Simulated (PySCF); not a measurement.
# NMR shielding calculation, with input and output: C₃H₅FO₂S

The run: NMR shielding calculation of C₃H₅FO₂S. Method and program: GIAO PBE0/STO-3G NMR shielding, non-relativistic, IEF-PCM tetrahydrofuran (PySCF 2.14.0).

The geometry comes from this level: GFN2-xTB. It belongs to a series of runs on one base structure; here: solvent tetrahydrofuran; PBE0/STO-3G; damp 0.3; guess vsap. Figures and captions count atoms from 1; the log counts them from 0 in places.

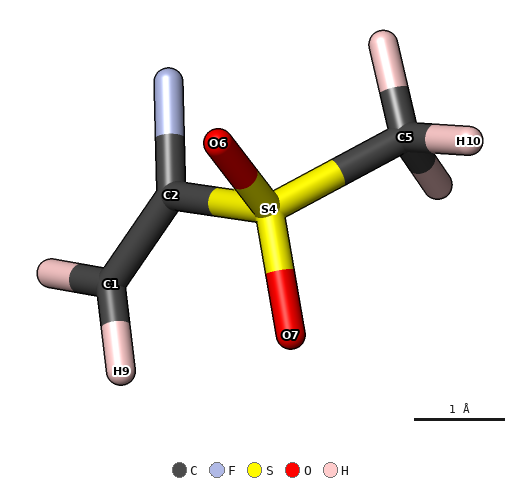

Figure 1. The input geometry (stick view, seen at a tilt; atoms are numbered from 1 in the order of the input). Bond lengths as drawn: C–C 1.31 Å, C–F 1.34 Å, C–H 1.07 to 1.08 Å, C–S 1.81 to 1.82 Å and O–S 1.43 Å.

The input
```
{"job": {"kind": "nmr", "xc": "PBE0", "basis": "STO-3G", "solvent": "tetrahydrofuran", "pop": true, "scf": {"damp": 0.3, "guess": "vsap"}}, "charge": 0, "multiplicity": 1}
C      2.102769    -0.171241    -0.526607
C      0.988499    -0.496882     0.084649
F      0.673600    -1.737514     0.481652
S     -0.321456     0.686943     0.519765
C     -1.816831    -0.122690    -0.099639
O     -0.387942     0.782830     1.947756
O     -0.069273     1.882003    -0.233059
H      2.877186    -0.882905    -0.759198
H      2.238193     0.857195    -0.806896
H     -2.656855     0.522081     0.127054
H     -1.707485    -0.247119    -1.169228
H     -1.919207    -1.073386     0.407724
```

The first line tells a small driver script what to run in PySCF; the rest is the geometry in Å.

Launched with:
```bash
OMP_NUM_THREADS=1 python <driver script> task.json out
```

The program's output
```
damping 0.30 in the first 6 cycles
final grid: 106256 points
cycle   1  E = -755.4341353130  dE = -2.592e-01  |g| = 6.836e-01  |ddm| = 2.484e+00
cycle   2  E = -755.5398788195  dE = -1.057e-01  |g| = 3.802e-01  |ddm| = 1.370e+00
cycle   3  E = -755.5533503333  dE = -1.347e-02  |g| = 3.107e-01  |ddm| = 1.054e+00
cycle   4  E = -755.5568635461  dE = -3.513e-03  |g| = 2.988e-01  |ddm| = 9.521e-01
cycle   5  E = -755.5615427946  dE = -4.679e-03  |g| = 2.669e-01  |ddm| = 8.833e-01
cycle   6  E = -755.4977966589  dE =  6.375e-02  |g| = 5.291e-01  |ddm| = 1.235e+00
cycle   7  E = -755.3783427094  dE =  1.195e-01  |g| = 7.745e-01  |ddm| = 2.006e+00
cycle   8  E = -755.5839278790  dE = -2.056e-01  |g| = 5.681e-02  |ddm| = 1.205e+00
cycle   9  E = -755.5845725262  dE = -6.446e-04  |g| = 3.489e-02  |ddm| = 1.388e-01
cycle  10  E = -755.5849793344  dE = -4.068e-04  |g| = 8.799e-03  |ddm| = 6.703e-02
cycle  11  E = -755.5850070570  dE = -2.772e-05  |g| = 1.697e-03  |ddm| = 1.744e-02
cycle  12  E = -755.5850079742  dE = -9.171e-07  |g| = 5.146e-04  |ddm| = 3.158e-03
cycle  13  E = -755.5850080672  dE = -9.304e-08  |g| = 8.191e-05  |ddm| = 8.500e-04
cycle  14  E = -755.5850080699  dE = -2.648e-09  |g| = 1.443e-05  |ddm| = 1.761e-04
cycle  15  E = -755.5850080699  dE = -6.276e-11  |g| = 6.051e-06  |ddm| = 3.290e-05
converged SCF energy = -755.5850080699

GIAO shielding tensors (ppm)
atom      isotropic    diamagn.    paramagn.     s11        s22        s33       span
  0 C      149.939     254.686    -104.747     63.017    160.212    226.588    163.571
  1 C      100.956     261.676    -160.720     42.080    109.498    151.289    109.208
  2 F      310.333     454.062    -143.730    233.291    246.554    451.152    217.861
  3 S      692.020    1038.239    -346.218    529.041    621.603    925.416    396.375
  4 C      207.971     250.178     -42.207    191.506    196.670    235.736     44.230
  5 O      229.643     388.599    -158.956     46.415    261.676    380.839    334.424
  6 O      239.848     389.687    -149.840     60.809    274.573    384.161    323.352
  7 H       27.882      29.674      -1.792     24.835     25.789     33.021      8.187
  8 H       28.029      31.419      -3.390     24.992     25.692     33.401      8.409
  9 H       30.829      30.008       0.821     25.549     27.983     38.955     13.405
 10 H       31.000      30.462       0.538     26.008     28.674     38.319     12.311
 11 H       30.634      30.330       0.304     25.224     28.902     37.775     12.551
```

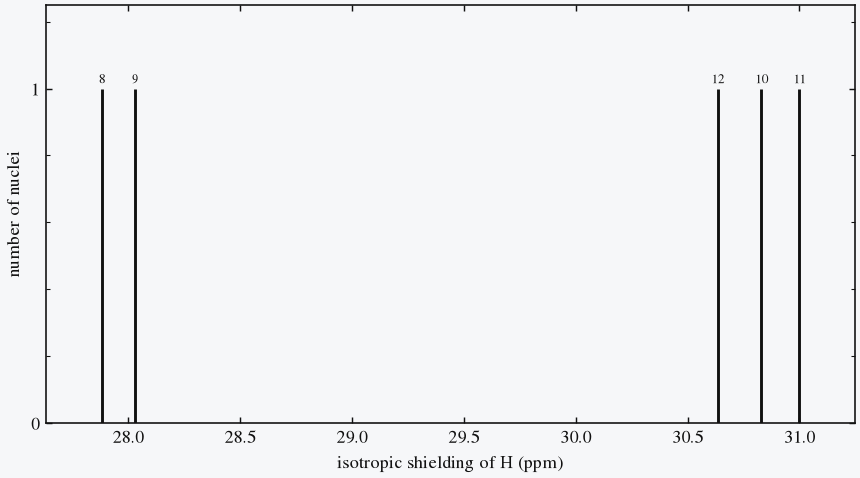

Figure 2. Isotropic shieldings of the hydrogen nuclei in this fixed geometry, labelled by atom number; shielding grows to the right, so chemical shift grows to the left. The least shielded is H8 (27.9 ppm), the most shielded H11 (31.0 ppm).

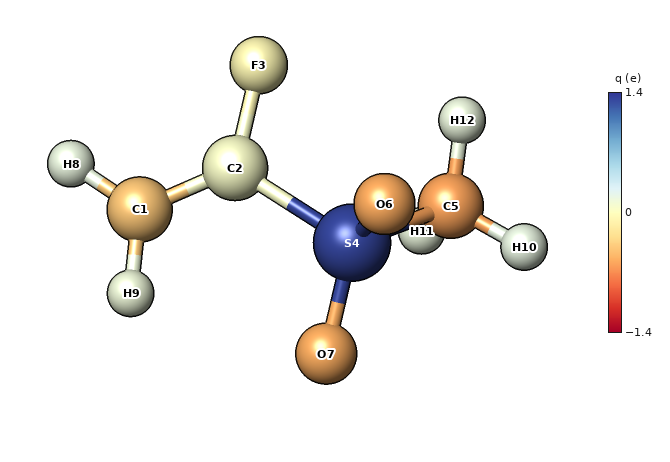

Figure 3. ESP-fitted charges, as the colour of each atom (ball-and-stick view, seen at a tilt; atoms are numbered from 1 in the order of the input). By element: C −0.60 to +0.05, F −0.06, S +1.32, O −0.56 and H +0.14 to +0.18 e.

Summary

- outcome: converged
- total energy: −755.585008 hartree
- HOMO: −3.51 eV
- LUMO: 3.21 eV
- dipole moment: 3.10 D
- isotropic shielding, C: 101.0 to 208.0 ppm
- isotropic shielding, F: 310.3 ppm
- isotropic shielding, S: 692.0 ppm
- isotropic shielding, O: 229.6 to 239.8 ppm
- isotropic shielding, H: 27.9 to 31.0 ppm
- hardware: 1 CPU thread, shared host
- wall time: 4.7 s
- peak memory: 0.48 GiB

Settings chosen away from the usual ones: solvent tetrahydrofuran; PBE0/STO-3G; damp 0.3; guess vsap.

Hardware: one thread of Arm Neoverse V2. The machine was shared with other jobs.
